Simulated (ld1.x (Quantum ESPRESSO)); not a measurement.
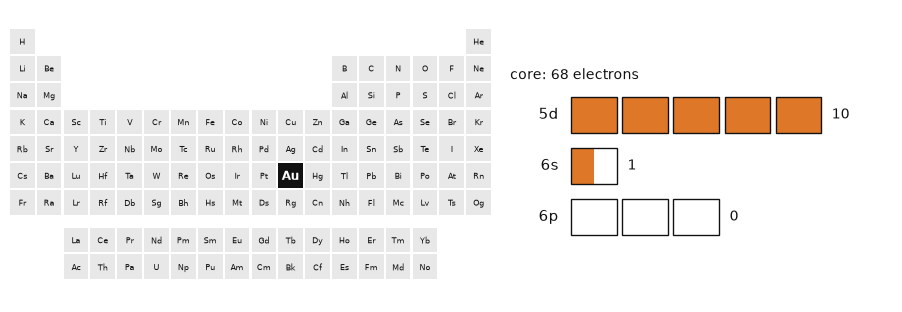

Left, the place of gold in the periodic table; right, the valence shells of the reference configuration: a box for each of the 2l + 1 orbitals, shaded by the share of the shell that is filled, with the electron count at the right.

Pseudopotential generation: Au (part 1 of 2)

- system: gold (Au, Z = 79), core [Xe] 4f14, reference valence 5d10 6s1 6p0, valence charge 11.
- method: TM potential, LDA (PZ), scalar-relativistic, made with ld1.x (Quantum ESPRESSO) 7.5

The input:
```
 &input
   title='Au', zed=79., rel=1, dft='PZ', iswitch=3,
   config='[Xe] 4f14 5d10 6s1 6p0',
   nld=3, rlderiv=3.00, eminld=-3.0, emaxld=5.0, deld=0.02
 /
 &inputp
   pseudotype=2, tm=.true., lloc=-1, rcloc=2.15,
   nlcc=.false.,
   file_pseudopw='Au.UPF', file_wfcaegen='ae.wfc', file_wfcncgen='nc.wfc', file_beta='beta', file_chi='chi'
 /
3
6S  1  0   1.00   0.00  2.40  2.40  0.0
6P  2  1   0.00   0.00  2.76  2.76  0.0
5D  3  2  10.00   0.00  1.80  1.80  0.0
 &test
   configts(1)='5d10 6s1 6p0'
 /
```

Input of the test run:
```
 &input
   title='Au', zed=79., rel=1, dft='PZ', iswitch=2,
   config='[Xe] 4f14 5d10 6s1 6p0'
 /
 &test
   file_pseudo='Au.UPF', nconf=10,
   configts(1)='5d10 6s1 6p0',
   configts(2)='5d10 6s0 6p0',
   configts(3)='5d9 6s0 6p0',
   configts(4)='5d8 6s0 6p0',
   configts(5)='5d9 6s1 6p0',
   configts(6)='5d10 6s0 6p1',
   configts(7)='5d9 6s1 6p1',
   configts(8)='5d10 6s0.5 6p0',
   configts(9)='5d10 6s1 6p0', lsdts(9)=1,
   configts(10)='5d9 6s0 6p0', lsdts(10)=1
 /
```

Launched with:
```bash
ld1.x < Au.in > Au.out
```

Log:
```
     Program LD1 v.7.5
     --------------------------- All-electron run ----------------------------

     Au
     scalar relativistic calculation

     atomic number is 79.00
     dft =PZ   lsd =0 sic =0 latt =0  beta=0.20 tr2=1.0E-14
     Exchange-correlation= PZ
                           (   1   1   0   0   0   0   0)
     mesh =1279 r(mesh) = 100.03820 a.u. xmin = -7.00 dx = 0.01250
     1 Ry =  13.60569312 eV, c = 137.03599908

     n l     nl                  e(Ry)          e(Ha)          e(eV)
     1 0     1S 1( 2.00)     -5933.0796     -2966.5398    -80723.6610
     2 0     2S 1( 2.00)     -1046.9172      -523.4586    -14244.0335
     2 1     2P 1( 6.00)      -905.3134      -452.6567    -12317.4162
     3 0     3S 1( 2.00)      -247.0751      -123.5376     -3361.6284
     3 1     3P 1( 6.00)      -206.0142      -103.0071     -2802.9658
     4 0     4S 1( 2.00)       -53.5796       -26.7898      -728.9881
     4 1     4P 1( 6.00)       -40.1131       -20.0566      -545.7669
     3 2     3D 1(10.00)      -162.1082       -81.0541     -2205.5946
     5 0     5S 1( 2.00)        -7.9952        -3.9976      -108.7801
     5 1     5P 1( 6.00)        -4.4144        -2.2072       -60.0614
     4 2     4D 1(10.00)       -23.9517       -11.9758      -325.8790
     4 3     4F 1(14.00)        -5.9970        -2.9985       -81.5932
     5 2     5D 1(10.00)        -0.5231        -0.2615        -7.1170
     6 0     6S 1( 1.00)        -0.4476        -0.2238        -6.0902
     6 1     6P 1( 0.00)        -0.0652        -0.0326        -0.8866

     final scf error:  8.5E-15 reached in  42 iterations

     Etot =  -38002.740594 Ry,  -19001.370297 Ha, -517053.626353 eV

     Ekin =   42520.902916 Ry,   21260.451458 Ha,  578526.356382 eV
     Encl =  -94590.593079 Ry,  -47295.296540 Ha,-1286970.581759 eV
     Eh   =   14770.572661 Ry,    7385.286330 Ha,  200963.878873 eV
     Exc  =    -703.623091 Ry,    -351.811545 Ha,   -9573.279848 eV

     normalization and overlap integrals

     s(1S/1S) =  1.000000  <r> =   0.0169  <r2> =    0.0004  r(max) =   0.0104
     s(2S/2S) =  1.000000  <r> =   0.0712  <r2> =    0.0060  r(max) =   0.0604
     s(2P/2P) =  1.000000  <r> =   0.0643  <r2> =    0.0050  r(max) =   0.0501
     s(3S/3S) =  1.000000  <r> =   0.1840  <r2> =    0.0387  r(max) =   0.1704
     s(3P/3P) =  1.000000  <r> =   0.1852  <r2> =    0.0398  r(max) =   0.1683
     s(4S/4S) =  1.000000  <r> =   0.4073  <r2> =    0.1872  r(max) =   0.3841
     s(4P/4P) =  1.000000  <r> =   0.4339  <r2> =    0.2140  r(max) =   0.4038
     s(3D/3D) =  1.000000  <r> =   0.1677  <r2> =    0.0329  r(max) =   0.1378
     s(5S/5S) =  1.000000  <r> =   0.9257  <r2> =    0.9621  r(max) =   0.8441
     s(5P/5P) =  1.000000  <r> =   1.0720  <r2> =    1.3018  r(max) =   0.9565
     s(4D/4D) =  1.000000  <r> =   0.4586  <r2> =    0.2431  r(max) =   0.4088
     s(4F/4F) =  1.000000  <r> =   0.4987  <r2> =    0.3016  r(max) =   0.3746
     s(5D/5D) =  1.000000  <r> =   1.6216  <r2> =    3.1921  r(max) =   1.2129
     s(6S/6S) =  1.000000  <r> =   2.8367  <r2> =    9.2716  r(max) =   2.3234
     s(6P/6P) =  1.000000  <r> =   4.7661  <r2> =   27.5522  r(max) =   3.5098

     ------------------------ End of All-electron run ------------------------

     --------------------- Generating NC pseudopotential ---------------------

      Generating local potential from pseudized AE potential:
      Matching radius rcloc =   2.1500

      Local pseudo, rcloc= 2.129 Estimated cut-off energy=     5.59 Ry

      Wfc   6S  rcut= 2.412  Using Troullier-Martins method

      Wfc   6P  rcut= 2.733  Using Troullier-Martins method

      Wfc   5D  rcut= 1.787  Using Troullier-Martins method

     ------------------- End of pseudopotential generation -------------------

     --------------------------- All-electron run ----------------------------

     Au
     scalar relativistic calculation

     atomic number is 79.00
     dft =PZ   lsd =0 sic =0 latt =0  beta=0.20 tr2=1.0E-14
     Exchange-correlation= PZ
                           (   1   1   0   0   0   0   0)
     mesh =1279 r(mesh) = 100.03820 a.u. xmin = -7.00 dx = 0.01250
     1 Ry =  13.60569312 eV, c = 137.03599908

     n l     nl                  e(Ry)          e(Ha)          e(eV)
     1 0     1S 1( 2.00)     -5933.0796     -2966.5398    -80723.6610
     2 0     2S 1( 2.00)     -1046.9172      -523.4586    -14244.0335
     2 1     2P 1( 6.00)      -905.3134      -452.6567    -12317.4162
     3 0     3S 1( 2.00)      -247.0751      -123.5376     -3361.6284
     3 1     3P 1( 6.00)      -206.0142      -103.0071     -2802.9658
     4 0     4S 1( 2.00)       -53.5796       -26.7898      -728.9881
     4 1     4P 1( 6.00)       -40.1131       -20.0566      -545.7669
     3 2     3D 1(10.00)      -162.1082       -81.0541     -2205.5946
     5 0     5S 1( 2.00)        -7.9952        -3.9976      -108.7801
     5 1     5P 1( 6.00)        -4.4144        -2.2072       -60.0614
     4 2     4D 1(10.00)       -23.9517       -11.9758      -325.8790
     4 3     4F 1(14.00)        -5.9970        -2.9985       -81.5932
     5 2     5D 1(10.00)        -0.5231        -0.2615        -7.1170
     6 0     6S 1( 1.00)        -0.4476        -0.2238        -6.0902
     6 1     6P 1( 0.00)        -0.0652        -0.0326        -0.8866

     final scf error:  8.5E-15 reached in  42 iterations

     Etot =  -38002.740594 Ry,  -19001.370297 Ha, -517053.626353 eV

     Ekin =   42520.902916 Ry,   21260.451458 Ha,  578526.356382 eV
     Encl =  -94590.593079 Ry,  -47295.296540 Ha,-1286970.581759 eV
     Eh   =   14770.572661 Ry,    7385.286330 Ha,  200963.878873 eV
     Exc  =    -703.623091 Ry,    -351.811545 Ha,   -9573.279848 eV

     normalization and overlap integrals

     s(1S/1S) =  1.000000  <r> =   0.0169  <r2> =    0.0004  r(max) =   0.0104
     s(2S/2S) =  1.000000  <r> =   0.0712  <r2> =    0.0060  r(max) =   0.0604
     s(2P/2P) =  1.000000  <r> =   0.0643  <r2> =    0.0050  r(max) =   0.0501
     s(3S/3S) =  1.000000  <r> =   0.1840  <r2> =    0.0387  r(max) =   0.1704
     s(3P/3P) =  1.000000  <r> =   0.1852  <r2> =    0.0398  r(max) =   0.1683
     s(4S/4S) =  1.000000  <r> =   0.4073  <r2> =    0.1872  r(max) =   0.3841
     s(4P/4P) =  1.000000  <r> =   0.4339  <r2> =    0.2140  r(max) =   0.4038
     s(3D/3D) =  1.000000  <r> =   0.1677  <r2> =    0.0329  r(max) =   0.1378
     s(5S/5S) =  1.000000  <r> =   0.9257  <r2> =    0.9621  r(max) =   0.8441
     s(5P/5P) =  1.000000  <r> =   1.0720  <r2> =    1.3018  r(max) =   0.9565
     s(4D/4D) =  1.000000  <r> =   0.4586  <r2> =    0.2431  r(max) =   0.4088
     s(4F/4F) =  1.000000  <r> =   0.4987  <r2> =    0.3016  r(max) =   0.3746
     s(5D/5D) =  1.000000  <r> =   1.6216  <r2> =    3.1921  r(max) =   1.2129
     s(6S/6S) =  1.000000  <r> =   2.8367  <r2> =    9.2716  r(max) =   2.3234
     s(6P/6P) =  1.000000  <r> =   4.7661  <r2> =   27.5522  r(max) =   3.5098

     ------------------------ End of All-electron run ------------------------

     Computing logarithmic derivative in   3.00213
     Computing logarithmic derivative in   3.00213
     Computing the partial wave expansion
     R is outside the sphere for l=    0 j= 0.00
     R is outside the sphere for l=    1 j= 0.00
     R is outside the sphere for l=    2 j= 0.00

     ---------------------- Testing the pseudopotential ----------------------

     Au
     scalar relativistic calculation

     atomic number is 79.00   valence charge is 11.00
     dft =PZ   lsd =0 sic =0 latt =0  beta=0.20 tr2=1.0E-14
     mesh =1279 r(mesh) = 100.03820 xmin = -7.00 dx = 0.01250

     n l     nl             e AE (Ry)        e PS (Ry)    De AE-PS (Ry)
     3 2     5D   1(10.00)       -0.52309       -0.52309        0.00000
     1 0     6S   1( 1.00)       -0.44762       -0.44762        0.00000
     2 1     6P   1( 0.00)       -0.06516       -0.06516       -0.00000

     eps = 1.3E-15  iter =  9

     Etot =  -38002.740594 Ry,  -19001.370297 Ha, -517053.626353 eV
     Etotps =   -66.628534 Ry,     -33.314267 Ha,    -906.527387 eV

     Ekin =      49.269124 Ry,      24.634562 Ha,     670.340575 eV
     Encl =    -154.384807 Ry,     -77.192404 Ha,   -2100.512313 eV
     Ehrt =      64.088734 Ry,      32.044367 Ha,     871.971652 eV
     Ecxc =     -10.161386 Ry,      -5.080693 Ha,    -138.252697 eV
     Epseu=     -15.440199 Ry,      -7.720099 Ha,    -210.074604 eV

     ---------------------- End of pseudopotential test ----------------------
```

Output of the test run (extracts):
```
     ---------------------- Testing the pseudopotential ----------------------

     Au
     scalar relativistic calculation

     atomic number is 79.00   valence charge is 11.00
     dft =PZ   lsd =0 sic =0 latt =0  beta=0.20 tr2=1.0E-14
     mesh =1279 r(mesh) = 100.03820 xmin = -7.00 dx = 0.01250

     n l     nl             e AE (Ry)        e PS (Ry)    De AE-PS (Ry)
     3 2     5D   1(10.00)       -0.52309       -0.52309        0.00000
     1 0     6S   1( 1.00)       -0.44762       -0.44762        0.00000
     2 1     6P   1( 0.00)       -0.06516       -0.06516       -0.00000

     eps = 1.0E-16  iter =  7

     Etot =  -38002.740594 Ry,  -19001.370297 Ha, -517053.626353 eV
     Etotps =   -66.628534 Ry,     -33.314267 Ha,    -906.527390 eV

     Ekin =      49.269123 Ry,      24.634562 Ha,     670.340574 eV
     Encl =    -154.384808 Ry,     -77.192404 Ha,   -2100.512314 eV
     Ehrt =      64.088734 Ry,      32.044367 Ha,     871.971653 eV
     Ecxc =     -10.161386 Ry,      -5.080693 Ha,    -138.252697 eV
     Epseu=     -15.440199 Ry,      -7.720099 Ha,    -210.074606 eV

     ---------------------- End of pseudopotential test ----------------------

     ---------------------- Testing the pseudopotential ----------------------

     Au
     scalar relativistic calculation

     atomic number is 79.00   valence charge is 11.00
     dft =PZ   lsd =0 sic =0 latt =0  beta=0.20 tr2=1.0E-14
     mesh =1279 r(mesh) = 100.03820 xmin = -7.00 dx = 0.01250

     n l     nl             e AE (Ry)        e PS (Ry)    De AE-PS (Ry)
     3 2     5D   1(10.00)       -1.14806       -1.14627       -0.00179
     1 0     6S   1( 0.00)       -0.99979       -0.99979        0.00000
     2 1     6P   1( 0.00)       -0.50634       -0.50757        0.00123

     eps = 8.8E-16  iter =  7

     Etot =  -38002.022189 Ry,  -19001.011095 Ha, -517043.851962 eV
     Etotps =   -65.909648 Ry,     -32.954824 Ha,    -896.746447 eV
     dEtot_ae =       0.718404 Ry
     dEtot_ps =       0.718886 Ry,   Delta E=      -0.000482 Ry

     Ekin =      50.181696 Ry,      25.090848 Ha,     682.756750 eV
     Encl =    -147.522647 Ry,     -73.761323 Ha,   -2007.147858 eV
     Ehrt =      57.449214 Ry,      28.724607 Ha,     781.636381 eV
     Ecxc =      -9.708280 Ry,      -4.854140 Ha,    -132.087884 eV
     Epseu=     -16.309631 Ry,      -8.154816 Ha,    -221.903836 eV

     ---------------------- End of pseudopotential test ----------------------

     ---------------------- Testing the pseudopotential ----------------------

     Au
     scalar relativistic calculation

     atomic number is 79.00   valence charge is 11.00
     dft =PZ   lsd =0 sic =0 latt =0  beta=0.20 tr2=1.0E-14
     mesh =1279 r(mesh) = 100.03820 xmin = -7.00 dx = 0.01250

     n l     nl             e AE (Ry)        e PS (Ry)    De AE-PS (Ry)
     3 2     5D   1( 9.00)       -2.03052       -2.03127        0.00075
     1 0     6S   1( 0.00)       -1.70315       -1.70315        0.00000
     2 1     6P   1( 0.00)       -1.08926       -1.09419        0.00492

     eps = 9.1E-15  iter = 12

     Etot =  -38000.441906 Ry,  -19000.220953 Ha, -517022.351109 eV
     Etotps =   -64.329951 Ry,     -32.164975 Ha,    -875.253572 eV
     dEtot_ae =       2.298688 Ry
     dEtot_ps =       2.298583 Ry,   Delta E=       0.000105 Ry

     Ekin =      48.384447 Ry,      24.192224 Ha,     658.303941 eV
     Encl =    -136.740310 Ry,     -68.370155 Ha,   -1860.446694 eV
     Ehrt =      48.790671 Ry,      24.395336 Ha,     663.830900 eV
     Ecxc =      -8.865351 Ry,      -4.432675 Ha,    -120.619241 eV
     Epseu=     -15.899409 Ry,      -7.949704 Ha,    -216.322478 eV

     ---------------------- End of pseudopotential test ----------------------

     ---------------------- Testing the pseudopotential ----------------------

     Au
     scalar relativistic calculation

     atomic number is 79.00   valence charge is 11.00
     dft =PZ   lsd =0 sic =0 latt =0  beta=0.20 tr2=1.0E-14
     mesh =1279 r(mesh) = 100.03820 xmin = -7.00 dx = 0.01250

     n l     nl             e AE (Ry)        e PS (Ry)    De AE-PS (Ry)
     3 2     5D   1( 8.00)       -3.00733       -3.01439        0.00705  !
     1 0     6S   1( 0.00)       -2.47646       -3.14094        0.66448  !
     2 1     6P   1( 0.00)       -1.75223       -1.78265        0.03042  !

     eps = 4.3E-16  iter =  7

     Etot =  -37997.930679 Ry,  -18998.965339 Ha, -516988.184125 eV
     Etotps =   -61.814531 Ry,     -30.907265 Ha,    -841.029539 eV
     dEtot_ae =       4.809915 Ry
     dEtot_ps =       4.814003 Ry,   Delta E=      -0.004088 Ry

     Ekin =      45.821737 Ry,      22.910869 Ha,     623.436498 eV
     Encl =    -124.648808 Ry,     -62.324404 Ha,   -1695.933427 eV
     Ehrt =      40.147546 Ry,      20.073773 Ha,     546.235189 eV
     Ecxc =      -7.915054 Ry,      -3.957527 Ha,    -107.689798 eV
     Epseu=     -15.219952 Ry,      -7.609976 Ha,    -207.078001 eV

     ---------------------- End of pseudopotential test ----------------------

     ---------------------- Testing the pseudopotential ----------------------

     Au
     scalar relativistic calculation

     atomic number is 79.00   valence charge is 11.00
     dft =PZ   lsd =0 sic =0 latt =0  beta=0.20 tr2=1.0E-14
     mesh =1279 r(mesh) = 100.03820 xmin = -7.00 dx = 0.01250

     n l     nl             e AE (Ry)        e PS (Ry)    De AE-PS (Ry)
     3 2     5D   1( 9.00)       -1.31792       -2.03127        0.71335  !
     1 0     6S   1( 1.00)       -1.08260       -1.08260        0.00000
     2 1     6P   1( 0.00)       -0.55912       -0.72686        0.16774  !

     eps = 2.1E-15  iter = 18

     Etot =  -38001.831097 Ry,  -19000.915549 Ha, -517041.252021 eV
     Etotps =   -65.412551 Ry,     -32.706275 Ha,    -889.983094 eV
     dEtot_ae =       0.909497 Ry
     dEtot_ps =       1.215983 Ry,   Delta E=      -0.306487 Ry

     Ekin =      47.301848 Ry,      23.650924 Ha,     643.574432 eV
     Encl =    -136.740311 Ry,     -68.370156 Ha,   -1860.446710 eV
     Ehrt =      48.790672 Ry,      24.395336 Ha,     663.830909 eV
     Ecxc =      -8.865351 Ry,      -4.432675 Ha,    -120.619242 eV
     Epseu=     -15.899409 Ry,      -7.949705 Ha,    -216.322484 eV

     ---------------------- End of pseudopotential test ----------------------

     ---------------------- Testing the pseudopotential ----------------------

     Au
     scalar relativistic calculation

     atomic number is 79.00   valence charge is 11.00
     dft =PZ   lsd =0 sic =0 latt =0  beta=0.20 tr2=1.0E-14
     mesh =1279 r(mesh) = 100.03820 xmin = -7.00 dx = 0.01250

     n l     nl             e AE (Ry)        e PS (Ry)    De AE-PS (Ry)
     3 2     5D   1(10.00)       -0.67520       -0.67439       -0.00080
     1 0     6S   1( 0.00)       -0.56243       -0.56243        0.00000
     2 1     6P   1( 1.00)       -0.14804       -0.14798       -0.00006

     eps = 4.0E-15  iter = 10

     Etot =  -38002.343813 Ry,  -19001.171907 Ha, -517048.227876 eV
     Etotps =   -66.231713 Ry,     -33.115856 Ha,    -901.128361 eV
     dEtot_ae =       0.396781 Ry
     dEtot_ps =       0.396821 Ry,   Delta E=      -0.000041 Ry

     Ekin =      49.998318 Ry,      24.999159 Ha,     680.261769 eV
     Encl =    -152.665667 Ry,     -76.332834 Ha,   -2077.122220 eV
     Ehrt =      62.420806 Ry,      31.210403 Ha,     849.278335 eV
     Ecxc =      -9.972151 Ry,      -4.986075 Ha,    -135.678023 eV
     Epseu=     -16.013019 Ry,      -8.006509 Ha,    -217.868222 eV

     ---------------------- End of pseudopotential test ----------------------

     ---------------------- Testing the pseudopotential ----------------------

     Au
     scalar relativistic calculation

     atomic number is 79.00   valence charge is 11.00
     dft =PZ   lsd =0 sic =0 latt =0  beta=0.20 tr2=1.0E-14
     mesh =1279 r(mesh) = 100.03820 xmin = -7.00 dx = 0.01250

     n l     nl             e AE (Ry)        e PS (Ry)    De AE-PS (Ry)
     3 2     5D   1( 9.00)       -0.81985       -1.43778        0.61793  !
     1 0     6S   1( 1.00)       -0.61980       -0.61980        0.00000
     2 1     6P   1( 1.00)       -0.16832       -0.62901        0.46069  !

     eps = 4.3E-15  iter = 22

     Etot =  -38002.188061 Ry,  -19001.094030 Ha, -517046.108760 eV
     Etotps =   -65.809015 Ry,     -32.904507 Ha,    -895.377259 eV
     dEtot_ae =       0.552533 Ry
     dEtot_ps =       0.819520 Ry,   Delta E=      -0.266987 Ry

     Ekin =      47.592846 Ry,      23.796423 Ha,     647.533662 eV
     Encl =    -143.310458 Ry,     -71.655229 Ha,   -1949.838111 eV
     Ehrt =      54.475234 Ry,      27.237617 Ha,     741.173311 eV
     Ecxc =      -9.240442 Ry,      -4.620221 Ha,    -125.722620 eV
     Epseu=     -15.326195 Ry,      -7.663097 Ha,    -208.523502 eV

     ---------------------- End of pseudopotential test ----------------------

     ---------------------- Testing the pseudopotential ----------------------

     Au
     scalar relativistic calculation

     atomic number is 79.00   valence charge is 11.00
     dft =PZ   lsd =0 sic =0 latt =0  beta=0.20 tr2=1.0E-14
     mesh =1279 r(mesh) = 100.03820 xmin = -7.00 dx = 0.01250

     n l     nl             e AE (Ry)        e PS (Ry)    De AE-PS (Ry)
     3 2     5D   1(10.00)       -0.82550       -1.14627        0.32077  !
     1 0     6S   1( 0.50)       -0.71616       -0.92708        0.21092  !
     2 1     6P   1( 0.00)       -0.27471       -0.35713        0.08241  !

     eps = 3.6E-15  iter = 37

     Etot =  -38002.450479 Ry,  -19001.225240 Ha, -517049.679142 eV
     Etotps =   -66.373187 Ry,     -33.186594 Ha,    -903.053218 eV
     dEtot_ae =       0.290115 Ry
     dEtot_ps =       0.255347 Ry,   Delta E=       0.034768 Ry

     Ekin =      49.718157 Ry,      24.859078 Ha,     676.449985 eV
     Encl =    -147.522647 Ry,     -73.761324 Ha,   -2007.147865 eV
     Ehrt =      57.449215 Ry,      28.724607 Ha,     781.636385 eV
     Ecxc =      -9.708280 Ry,      -4.854140 Ha,    -132.087884 eV
     Epseu=     -16.309631 Ry,      -8.154816 Ha,    -221.903839 eV

     ---------------------- End of pseudopotential test ----------------------
```

(Continued in part 2.) Outcome of the run: generated.

The run behind this took 4.8 s of wall time on one thread (processor not recorded).
